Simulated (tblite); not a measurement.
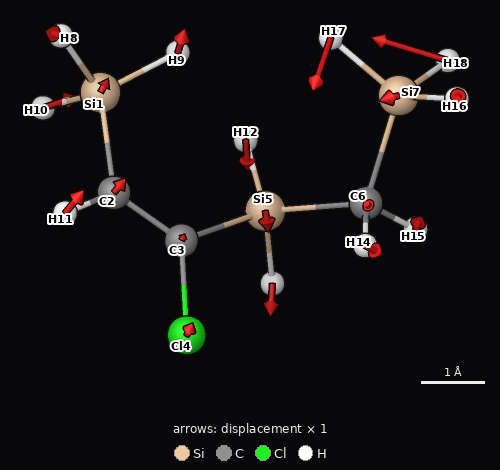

A relaxation of C₃H₁₁ClSi₃. The starting structure is drawn; red arrows show the displacements, at their true length. The two geometries are superimposed by the best rigid fit.

Style: ball-and-stick. Shown at a tilt.

Theory: GFN2-xTB geometry optimisation, gas phase (tblite 0.8.0). 

### What happened in the run?

The largest move after the best rigid fit is that of an H atom, 1.34 Å. Largest moves by element: H 1.34 Å, Si 0.41 Å, C 0.34 Å, Cl 0.29 Å. Some distances before and after: Si–Si 3.293 → 3.645 Å, C–Si 1.832 → 1.893 Å, C–Si 1.823 → 1.880 Å, C–Si 1.853 → 1.901 Å. Bond angles that change, for instance: Cl–C–Si 120.0° → 110.4°, C–C–Si 122.6° → 130.6°, C–Si–H 114.3° → 109.2°. Among other motions, groups turn about C–Si by about 30°, C–Si by about 30°, C–Si by about 30°. After 140 geometry steps the energy has fallen by 55.5 kJ/mol. Cost: 1.5 s on 1 thread of Arm Neoverse V1, with other jobs on the host.
